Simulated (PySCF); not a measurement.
# SiNH3OF: single-point calculation

SiNH3OF, multiplicity 4, SMILES N[Si](O)F, computed with NEVPT2/cc-pVDZ, ROHF (PySCF 2.14.0).

The geometry is that of the parent species in another charge or spin state. The geometry comes from this level: PBE0-D4/def2-TZVP.

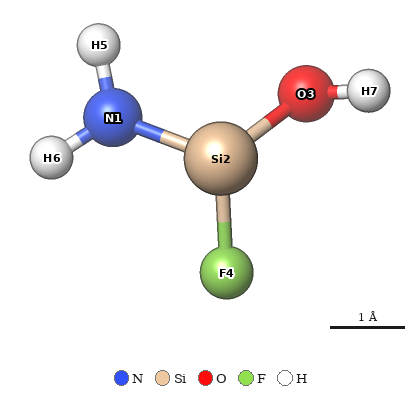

Fig. 1: The structure (ball-and-stick view, seen on its broad side; atoms are numbered from 1 in the order of the input). Bond lengths as drawn: F–Si 1.60 Å, H–N 1.01 Å, H–O 0.96 Å, N–Si 1.70 Å and O–Si 1.64 Å.

Input (job.py):
```python
import numpy
from pyscf import gto, scf, mp, mcscf, mrpt

mol = gto.Mole()
mol.atom = [
    ('N', (-0.466100, 1.085300, -0.071800)),
    ('Si', (0.030000, -0.446900, 0.480400)),
    ('O', (1.137400, -0.972600, -0.610500)),
    ('F', (-1.291300, -1.355100, 0.497600)),
    ('H', (0.224000, 1.777900, -0.314600)),
    ('H', (-1.310200, 1.502200, 0.286400)),
    ('H', (1.737400, -1.658800, -0.313200)),
]
mol.spin = 3
mol.basis = 'cc-pvdz'
mol.verbose = 3
mol.max_memory = 1860
mol.build()

hf = scf.ROHF(mol)
hf.conv_tol = 1e-10
hf.kernel()
if not hf.converged:
    hf = hf.newton().run(hf.mo_coeff, hf.mo_occ)

pt = mp.MP2(scf.addons.convert_to_uhf(hf)).run()
noons, natorbs = mcscf.addons.make_natural_orbitals(pt)
print('natural occupations', numpy.round(noons[:40], 4))
cas = mcscf.CASSCF(hf, 5, 5)
cas.fix_spin_(ss=3.75)
cas.natorb = True
cas.kernel(natorbs)
e_pt2 = mrpt.NEVPT(cas).kernel()
e_final = cas.e_tot + e_pt2
print(f'total energy: {e_final:.8f} hartree')
```

Machine: 1 thread of Arm Neoverse V1, 24 GiB of memory available, shared host.

Command:
```bash
OMP_NUM_THREADS=1 python job.py
```

Output:
```
converged SCF energy = -519.269050294931
E(UMP2) = -519.876287124926  E_corr = -0.607236829995737
E(SCS-UMP2) = -519.854248179179  E_corr = -0.585197884248438
natural occupations [2.     1.9999 1.9999 1.9999 1.9998 1.9996 1.9995 1.9995 1.9898 1.9865
 1.9842 1.9751 1.9746 1.9734 1.9696 1.9678 1.9675 1.9663 1.9644 0.9998
 0.9925 0.9919 0.0307 0.0254 0.0249 0.0214 0.0199 0.0184 0.0164 0.0145
 0.0111 0.0101 0.0091 0.0077 0.0074 0.0068 0.0057 0.0054 0.0052 0.0048]
CASSCF energy = -519.285150343568
CASCI E = -519.285150343568  E(CI) = -5.70344998032442  S^2 = 3.7500000
Sr    (-1)',   E = -0.00130517059681
Si    (+1)',   E = -0.00092493063424
Sijrs (0)  ,   E = -0.39960268737219
Sijr  (+1) ,   E = -0.02973463464717
Srsi  (-1) ,   E = -0.09077186397790
Srs   (-2) ,   E = -0.00990805802462
Sij   (+2) ,   E = -0.00073924267264
Sir   (0)' ,   E = -0.05708632776394
Nevpt2 Energy = -0.590072915689508
total energy: -519.87522326 hartree
```

Key numbers:

| quantity | value |
| --- | --- |
| outcome | converged |
| total energy | −519.875223 hartree |
| SCF energy | −519.269050 hartree |
| correlation energy | −0.606173 hartree |
| basis functions | 75 |
| ⟨S²⟩ | 3.750 |
| wall time | 28 s |
| peak memory | 0.23 GiB |
